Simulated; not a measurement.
# Se chain started as a zigzag: period, moment and channels by functional, part 2 of 4

Wanted: the relaxed geometry and the open channels of the Se chain started as a zigzag, by several methods.

DFT PBE, plane waves, PAW; relaxation of a chain's period (the session's first sound run).

So far. Step 2 (Relaxation of atoms and period, level PBE, cutoff 420 …): The cell's length comes to 4.138 Å with no moment.

## (3) The wire at its relaxed period, level PBE, cutoff 420 eV

This step: DFT PBE, plane waves, PAW; channels and complex bands of a perfect chain.

At the relaxed period the Bloch states of the perfect chain are found at each energy: those that move forward count the open channels, and those that decay describe how a disturbance dies away inside the wire itself. An energy step of 0.035 eV is under the 0.039 eV that the program asks for its thermal average at 300 K.

The input, input.yaml:

```yaml
crystal:
  lattice:
    - [9.0, 0.0, 0.0]
    - [0.0, 7.5, 0.0]
    - [0.0, 0.0, 4.1384391427]
  atoms:
    - { symbol: Se, position: [0.434328155, 0.5, 0.0] }
    - { symbol: Se, position: [0.565671845, 0.5, 0.5] }
kpoints:
  mp_grid: { grid: [1, 1, 20] }
  band_path: { path: ["Γ", Z], npoints: 60 }
scf:
  occupations: { method: fermi_dirac, width: 0.05 }
hamiltonian:
  xc: pbe
output:
  transmission:
    e_range: [-2, 2]
    de: 0.035
    kmesh: [1, 1]
    reduced_basis: true
    leads: [[0, 0]]
  dos: { projected: true, e_range: [-6, 4] }
  write_potential: true
  write_density: true
  volumetric_format: npy
  elf: true
```

Run with:

```console
dft run input.yaml --threads 4 --pin off --max-ram 8192MiB --backend cpu --events-out ev --progress --plain --runs-dir out
```

Numbers of over 12 decimals in the logs are rounded to 6 here.

The log of the run:

```text
[...]
Crystal: 2 atoms, lattice volume = 279.345 Å³
Basis set: ecut = 420 eV, 5463 PW (Γ)
Bands: 20, of which v1, the nominal top of the filled ones, is band 16 counted from 1 (15 counted from 0)
Symmetry: 8 space group operations
[...]
k-points: 11 of 20
[...]
SCF iter   1: F=—  HF=-10937.594700 eV  |F-HF|=—  |Δ(HF+E_count)|=         —  Δρ=1.01e-3  dr2=2.99e-3  ethr=1.77e-3  ⟨swp⟩=6.9  Hψ=1117  notcnv=0
[...]
SCF iter   6: F=-10937.598327 eV  HF=-10937.598327 eV  |F-HF|=8.09e-9  |Δ(HF+E_count)|=   2.98e-8  Δρ=1.08e-6  dr2=3.78e-9  ethr=1.13e-10  ⟨swp⟩=2.8  Hψ=807  notcnv=0
SCF 1 converged in 6 iterations: F = -10937.598327 eV  dr2 = 3.78e-9
[...]
NSCF: frozen V_eff on 61 k-points
transmission: 6 of 36 steps passed
transmission: 12 of 36 steps passed
[...]
transmission: 36 of 36 steps passed
WARN: The output density's exchange-correlation potential varies sharply where the density is thin. Do not read a vacuum level from v_tot or v_xc, or from such a field of the output density. On a cell that repeats whose density bears no net charge and no dipole along the vacuum's axis use v_es (v_loc + v_h of the components); under efield.dipole_correction with no amplitude use v_es + v_field, which holds any externa [...]
SCF converged after 6 iterations
Free energy (F): -10937.598327 eV
[...]
Internal energy: -10937.590869 eV  (E = F + TS)
E sigma→0 (E₀):  -10937.594598 eV
Entropy (-TS):   -0.007459 eV (-3.729 meV/atom)
Fermi energy:    -2.825333 eV
[...]
--- Band table (eV; the first three rows and the last of 11) ---
  k-point 0: bands = [... 12 lower, -8.1031, -6.1204, -4.4148, -4.1093, -2.2412, 0.1475, 1.1301, 2.5226]
  k-point 1: bands = [... 12 lower, -8.0943, -6.1026, -4.3120, -4.1472, -2.2721, 0.1143, 1.1833, 2.5542]
  k-point 2: bands = [... 12 lower, -8.0640, -6.0492, -4.2592, -4.0166, -2.3639, 0.0438, 1.3177, 2.6463]
  k-point 10: bands = [... 12 lower, -6.5967, -6.5967, -4.4699, -4.4699, 0.3520, 0.3520, 3.0930, 3.0930]
--- Transmission ---
  basis      : 595 plane waves across, 6 finite elements along
  points     : 1, standing for a mesh of 1 x 1
  filling    : by the input's occupations and mesh, since the crystals that have channels conduct as metals do. If one of these is a semiconductor, that mesh has misplaced its level
  energies   : 115 from -2.000000 to 1.990000 eV about the Fermi level, 0.035000 eV apart; the leads are filled to 0.000000 eV, and channels, transmission and decay are at -0.005000 eV
  crystal 0  : Se2, at the sites [0, 0], period 4.1384 Å: whole cells are its period
    offset         : up to 0.0000 Å between an atom of the period and one for which it stands
    filled         : 37.6 meV under the level at which it is neutral
    channels       : 2.000000e0 a spin
    conductance    : 2.2957e14 S/m² at 300 K; may be off by some 0.0 % by where its bands' edges are placed, 0.0 % from the distance to neutral
```

Elapsed: 19 s, on 4 threads of Arm Neoverse V1, shared host; peak memory 0.63 GiB.

In the SCF lines HF is the Harris–Foulkes energy and dr2 the Hartree energy of the density residual, in eV; the loop may stop once dr2 is under the threshold and the program's other checks hold. Hψ counts applications of the Hamiltonian.

Numbers from this step:

```
channels at the energy nearest the Fermi level, one spin : 2
conductance of the lead as this run defines it           : 2.000 G₀
band gap                                                 : 0 eV
```

Open channels of the lead, one spin against energy, zero at the Fermi level:

```csv
energy (eV),"open channels of the lead, one spin"
-2.000,2
-1.790,2
-1.615,2
-1.405,3
-1.195,2
-0.985,2
-0.810,2
-0.600,2
-0.390,2
-0.215,2
-0.005,2
0.205,2
0.415,2
0.590,1
0.800,1
1.010,1
1.185,1
1.395,1
1.605,1
1.815,1
```

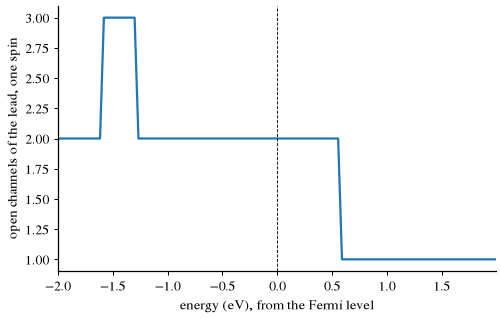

Open channels of the lead, one spin against energy.

The slowest values at each energy, most degenerate partners merged, listed up to 1.5 1/Å. The Im kz of the slowest decaying states by energy, zero at the Fermi level:

```csv
energy (eV),decay 1 (Å⁻¹),decay 2 (Å⁻¹),decay 3 (Å⁻¹),decay 4 (Å⁻¹)
-2.000,0.147,1.01,1.32,1.34
-1.510,0.938,1.27,1.29,1.38
-0.985,0.211,0.852,1.22,1.23
-0.495,0.344,0.754,1.16,1.17
-0.005,0.487,0.596,1.11,1.11
0.485,0.519,1.04,1.05,1.18
1.010,0.279,0.481,0.959,0.978
1.500,0.413,0.431,0.867,0.909
```

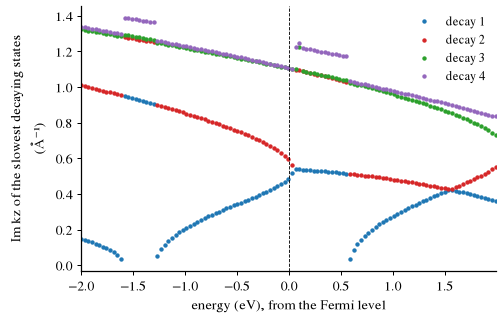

Im kz of the slowest decaying states against energy.

The electronic bands at the labelled points (eV, zero at the Fermi level):

```csv
point,band 13,band 14,band 15,band 16,band 17,band 18,band 19,band 20
Γ,-5.28,-3.30,-1.59,-1.28,0.58,2.97,3.96,5.35
Z,-3.77,-3.77,-1.64,-1.64,3.18,3.18,5.92,5.92
```

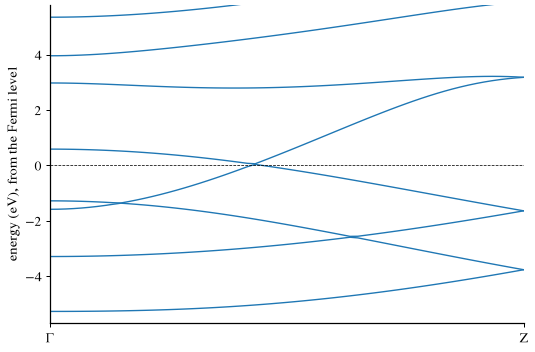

Electronic bands along the path.

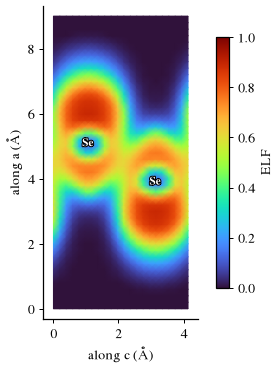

ELF in the ca plane at fractional y = 0.500, with atoms of Se within 0.2 Å of it. It is the smooth field of the valence electrons, not physical close to the nuclei. The map starts off the cell's origin, so that atoms lie inside it.

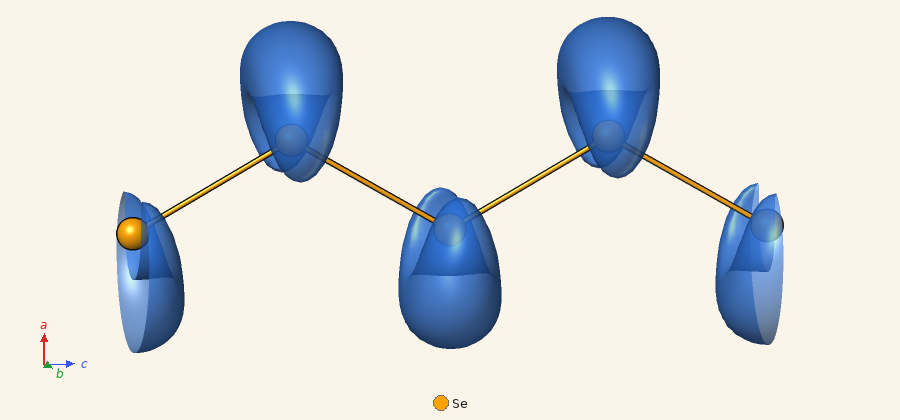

Surface of ELF = 0.81. 1×1×2 cells are drawn.

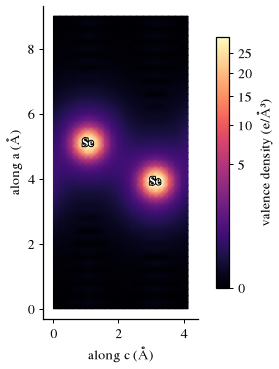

Valence density in the ca plane at fractional y = 0.500, with atoms of Se within 0.2 Å of it. It is the smooth field of the valence electrons, not physical close to the nuclei. The map starts off the cell's origin, so that atoms lie inside it. The colour scale is stretched toward low values.

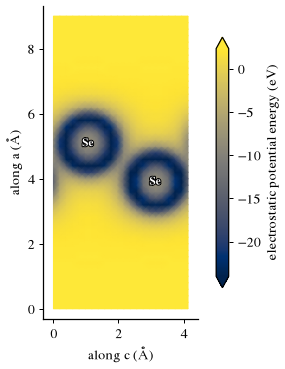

Electrostatic potential energy in the ca plane at fractional y = 0.500, with atoms of Se within 0.2 Å of it. With pseudopotentials it is smooth inside the atoms' cores, unlike the true potential. The map starts off the cell's origin, so that atoms lie inside it.

By hand: the program gives 2.2957 × 10^14 S/m² over the cell's cross-section of 67.50 Å² = 6.750 × 10^-19 m², so one cell conducts 1.550 × 10^-4 S. Divided by G0 = 2e²/h = 7.748 × 10^-5 S this is 2.00 G0, a resistance of 6.45 kΩ.

At the computed energy nearest the Fermi level there are 2 channels a spin, and the thermal average gives 2.00 G₀.

## (4) Relaxation of atoms and period, cutoff 500 eV

This step: DFT r2SCAN, plane waves, PAW; relaxation of a chain's period.

The relaxation is repeated under another functional. r2SCAN also reads the kinetic-energy density; it often gives larger moments and wider gaps than PBE, at a higher cost. Against the first PBE run of this kind, the cutoff is 500 eV against 420.

The input, input.yaml:

```yaml
crystal:
  lattice:
    - [9.0, 0.0, 0.0]
    - [0.0, 7.5, 0.0]
    - [0.0, 0.0, 4.0262410234]
  atoms:
    - { symbol: Se, position: [0.440533602, 0.5, 0.0], spin: 0.3 }
    - { symbol: Se, position: [0.559466398, 0.5, 0.5], spin: 0.3 }
magnetization:
  spin_polarized: true
kpoints:
  mp_grid: { grid: [1, 1, 20] }
scf:
  occupations: { method: fermi_dirac, width: 0.05 }
hamiltonian:
  xc: r2scan
relax:
  cell: { fix: [a, b, alpha, beta, gamma] }
  max_steps: 60
```

The log of the run:

```text
[...]
Crystal: 2 atoms, lattice volume = 271.771 Å³
Basis set: ecut = 500 eV, 6929 PW (Γ), exchange–correlation on 288×240×120 points (64 copies of the dense FFT grid, shifted against one another)
Bands: 21, of which v1, the nominal top of the filled ones, is band 16 counted from 1 (15 counted from 0)
Symmetry: 8 space group operations
[...]
0.000000       0.000000      -0.004637
  P = ⅓ Tr σ = 0.0199 GPa (0.199 kbar)
--- Relaxed structure (5 steps of the walk, 5 accepted, 1 SCFs on fresh bases) ---
[...]
cell:  # Å, volume = 269.8799 Å³
    - [9.0, 0.0, 0.0]
    - [0.0, 7.5, 0.0]
    - [0.0, 0.0, 3.998221]
  atoms:
    - { symbol: Se, position: [0.429917, 0.500000, 0.0] }
    - { symbol: Se, position: [0.570083, 0.500000, 0.500000] }
[key lines of the parts left out:]
SCF converged after 4 iterations
Magnetization: 0.0000 μB (16.0000 up, 16.0000 down)
Free energy (F): -10955.467842 eV
Fermi energy:    -2.653524 eV
```

Run time: 44 s. Hardware: 4 threads; peak memory 1.1 GiB; 2.9 min of CPU time.

Relaxation path:

```csv
step,energy less that of the first step (eV),largest force component (eV/Å),pressure (GPa),volume (Å³)
1,0.0000,1.4801,1.06,271.77
2,-0.1064,0.0330,-0.04,271.33
3,-0.1069,0.0139,-0.01,270.49
4,-0.1070,0.0105,0.02,269.71
5,-0.1070,0.0062,0.02,269.88
6*,-0.1070,0.0062,0.02,269.88
```

Relaxation steps marked * repeat the geometry before them on a plane-wave basis chosen anew for their cell, so energy and pressure can jump there.

The run keeps the 8 symmetry operations that it works with, so distortions that break them were not tested.

```csv
cell as run,before,after,change
c (Å),4.026,3.998,-0.7 %
```

The atoms that moved most (Å, along periodic axes as changes of fractional coordinates times the final cell, across vacuum about the mean position):

```csv
atom,dx,dy,dz,length
Se1,-0.096,0.000,0.000,0.096
Se2,0.096,0.000,0.000,0.096
```

Final coordinates:

```xyz
2
Lattice="9.0000 0.0000 0.0000 0.0000 7.5000 0.0000 0.0000 0.0000 3.9982" Properties=species:S:1:pos:R:3
Se    3.8693    3.7500    0.0000
Se    5.1307    3.7500    1.9991
```

The cell's length comes to 3.998 Å, -3.4 % against the first run, with no moment.

The cell shrank by 0.7 % in its periodic edges. From the first step to the last the energy fell by 0.107 eV, across changes of basis, and the largest move was 0.10 Å (Se1 and 1 other atom alike).

## (5) The wire at its relaxed period, level r2SCAN, cutoff 500 eV

This step: DFT r2SCAN, plane waves, PAW; channels and complex bands of a perfect chain.

The channels are counted again under r2SCAN, at the period that it gave. Its window is narrower, to save time.

The input, input.yaml:

```yaml
crystal:
  lattice:
    - [9.0, 0.0, 0.0]
    - [0.0, 7.5, 0.0]
    - [0.0, 0.0, 3.9982207426]
  atoms:
    - { symbol: Se, position: [0.429917176, 0.5, 0.0] }
    - { symbol: Se, position: [0.570082824, 0.5, 0.5] }
kpoints:
  mp_grid: { grid: [1, 1, 21] }
  band_path: { path: ["Γ", Z], npoints: 60 }
scf:
  occupations: { method: fermi_dirac, width: 0.05 }
hamiltonian:
  xc: r2scan
output:
  transmission:
    e_range: [-0.7, 0.7]
    de: 0.035
    kmesh: [1, 1]
    reduced_basis: true
    leads: [[0, 0]]
  dos: { projected: true, e_range: [-6, 4] }
```

The log of the run:

```text
[...]
Crystal: 2 atoms, lattice volume = 269.880 Å³
Basis set: ecut = 500 eV, 6869 PW (Γ), exchange–correlation on 288×240×120 points (64 copies of the dense FFT grid, shifted against one another)
Bands: 20, of which v1, the nominal top of the filled ones, is band 16 counted from 1 (15 counted from 0)
Symmetry: 8 space group operations
[...]
k-points: 11 of 21
[...]
k-point 10: bands = [... 12 lower, -7.2704, -6.9680, -4.7860, -4.4724, 0.5624, 0.5995, 3.8807, 4.0614]
--- Transmission ---
  basis      : 711 plane waves across, 6 finite elements along
  points     : 1, standing for a mesh of 1 x 1
[...]
crystal 0  : Se2, at the sites [0, 0], period 3.9982 Å: whole cells are its period
[...]
filled         : 17.4 meV over the level at which it is neutral
    channels       : 2.000000e0 a spin
[...]
[key lines of the parts left out:]
SCF converged after 6 iterations
Free energy (F): -10955.462491 eV
Fermi energy:    -2.667058 eV
```

It took 22 s on 4 threads; peak memory 1 GiB.

Open channels of the lead, one spin against energy, zero at the Fermi level:

```csv
energy (eV),"open channels of the lead, one spin"
-0.700,2
-0.630,2
-0.525,2
-0.455,2
-0.385,2
-0.280,2
-0.210,2
-0.140,2
-0.035,2
0.000,2
0.035,2
0.140,2
0.210,2
0.280,2
0.385,2
0.455,1
0.525,1
0.630,1
0.700,1
```

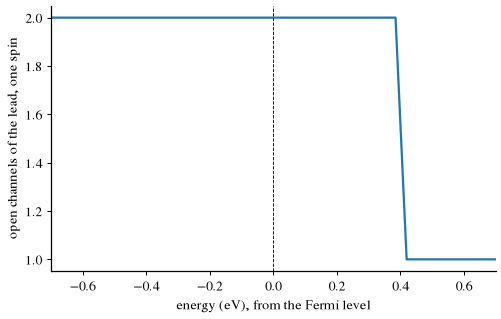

Open channels of the lead, one spin against energy.

At the computed energy nearest the Fermi level there are 2 channels a spin, and the thermal average gives 2.00 G₀.

## (6) Relaxation of atoms and period

This step: DFT RPBE, plane waves, PAW; relaxation of a chain's period.

The relaxation is repeated under another functional. RPBE strengthens the exchange enhancement and tends to longer, weaker bonds than PBE.

The input, input.yaml:

```yaml
crystal:
  lattice:
    - [9.0, 0.0, 0.0]
    - [0.0, 7.5, 0.0]
    - [0.0, 0.0, 4.0262410234]
  atoms:
    - { symbol: Se, position: [0.440533602, 0.5, 0.0], spin: 0.3 }
    - { symbol: Se, position: [0.559466398, 0.5, 0.5], spin: 0.3 }
magnetization:
  spin_polarized: true
kpoints:
  mp_grid: { grid: [1, 1, 20] }
scf:
  occupations: { method: fermi_dirac, width: 0.05 }
hamiltonian:
  xc: rpbe
relax:
  cell: { fix: [a, b, alpha, beta, gamma] }
  max_steps: 60
```

The log of the run:

```text
[...]
Crystal: 2 atoms, lattice volume = 271.771 Å³
Basis set: ecut = 420 eV, 5335 PW (Γ), exchange–correlation on 128×108×54 points (8 copies of the dense FFT grid, shifted against one another)
Bands: 21, of which v1, the nominal top of the filled ones, is band 16 counted from 1 (15 counted from 0)
Symmetry: 8 space group operations
[...]
0.000000       0.082635       0.000000
        0.000000       0.000000       0.003349
  P = ⅓ Tr σ = 0.0279 GPa (0.279 kbar)
--- Relaxed structure (9 steps of the walk, 7 accepted, 1 SCFs on fresh bases) ---
[...]
cell:  # Å, volume = 281.0211 Å³
    - [9.0, 0.0, 0.0]
    - [0.0, 7.5, 0.0]
    - [0.0, 0.0, 4.163275]
  atoms:
    - { symbol: Se, position: [0.433936, 0.5, 0.0] }
    - { symbol: Se, position: [0.566064, 0.5, 0.5] }
[key lines of the parts left out:]
SCF converged after 14 iterations
Magnetization: -0.0000 μB (16.0000 up, 16.0000 down)
Free energy (F): -10949.941798 eV
Fermi energy:    -2.806488 eV
```

It took 23 s on 4 threads; peak memory 0.59 GiB.

Step by step:

```csv
step,energy less that of the first step (eV),largest force component (eV/Å),pressure (GPa),volume (Å³)
1,0.0000,1.8624,1.46,271.77
2,-0.1751,0.0530,0.07,273.45
3,-0.1777,0.0450,0.08,275.10
4,-0.1454,0.5359,-0.03,288.44
5,-0.1849,0.0759,0.04,279.26
6,-0.1667,0.4332,-0.01,285.94
7,-0.1861,0.0340,0.01,281.83
8,-0.1863,0.0286,0.03,280.69
9,-0.1864,0.0020,0.03,281.02
10*,-0.1865,0.0021,0.03,281.02
```

Relaxation steps marked * repeat the geometry before them on a plane-wave basis chosen anew for their cell, so energy and pressure can jump there. Relaxation steps 4, 6 were tried and not accepted.

The run keeps the 8 symmetry operations that it works with, so distortions that break them were not tested.

```csv
cell as run,before,after,change
c (Å),4.026,4.163,+3.4 %
```

The atoms that moved most (Å, along periodic axes as changes of fractional coordinates times the final cell, across vacuum about the mean position):

```csv
atom,dx,dy,dz,length
Se1,-0.059,0.000,0.000,0.059
Se2,0.059,0.000,0.000,0.059
```

The relaxed structure:

```xyz
2
Lattice="9.0000 0.0000 0.0000 0.0000 7.5000 0.0000 0.0000 0.0000 4.1633" Properties=species:S:1:pos:R:3
Se    3.9054    3.7500    0.0000
Se    5.0946    3.7500    2.0816
```

The cell's length comes to 4.163 Å, +0.6 % against the first run, with no moment.

The cell grew by 3.4 % in its periodic edges. First to last step the energy falls by 0.186 eV, across changes of basis; the largest move, 0.06 Å, is that of Se1 and 1 other atom alike.

## (7) The perfect wire, level RPBE, cutoff 420 eV

This step: DFT RPBE, plane waves, PAW; channels and complex bands of a perfect chain.

The channels are counted again under RPBE, at the period that it gave.

The input, input.yaml:

```yaml
crystal:
  lattice:
    - [9.0, 0.0, 0.0]
    - [0.0, 7.5, 0.0]
    - [0.0, 0.0, 4.1632749098]
  atoms:
    - { symbol: Se, position: [0.43393588, 0.5, 0.0] }
    - { symbol: Se, position: [0.56606412, 0.5, 0.5] }
kpoints:
  mp_grid: { grid: [1, 1, 20] }
  band_path: { path: ["Γ", Z], npoints: 60 }
scf:
  occupations: { method: fermi_dirac, width: 0.05 }
hamiltonian:
  xc: rpbe
output:
  transmission:
    e_range: [-2, 2]
    de: 0.035
    kmesh: [1, 1]
    reduced_basis: true
    leads: [[0, 0]]
  dos: { projected: true, e_range: [-6, 4] }
```

The log of the run:

```text
[...]
Crystal: 2 atoms, lattice volume = 281.021 Å³
Basis set: ecut = 420 eV, 5475 PW (Γ)
Bands: 20, of which v1, the nominal top of the filled ones, is band 16 counted from 1 (15 counted from 0)
Symmetry: 8 space group operations
[...]
k-points: 11 of 20
[...]
k-point 10: bands = [... 12 lower, -6.5231, -6.5231, -4.4116, -4.4116, 0.3221, 0.3221, 3.0102, 3.0102]
--- Transmission ---
  basis      : 595 plane waves across, 6 finite elements along
  points     : 1, standing for a mesh of 1 x 1
[...]
crystal 0  : Se2, at the sites [0, 0], period 4.1633 Å: whole cells are its period
[...]
filled         : 36.6 meV under the level at which it is neutral
    channels       : 2.000000e0 a spin
[...]
[key lines of the parts left out:]
SCF converged after 6 iterations
Free energy (F): -10949.941729 eV
Fermi energy:    -2.806451 eV
```

Wall time 20 s (4 threads); peak memory 0.65 GiB.

At the computed energy nearest the Fermi level there are 2 channels a spin, and the thermal average gives 2.00 G₀.

(Continued in part 3 of 4.)

[Logs are printed without paths, hosts, clocks, repeated set-up lines and the standing remarks that a program may print on its own settings, such as how far it seeks lower states.]

[Hosts, paths, dates, database ids (printed as entryN), source tags and the programs' standing remarks are cut or masked in the printed files.]
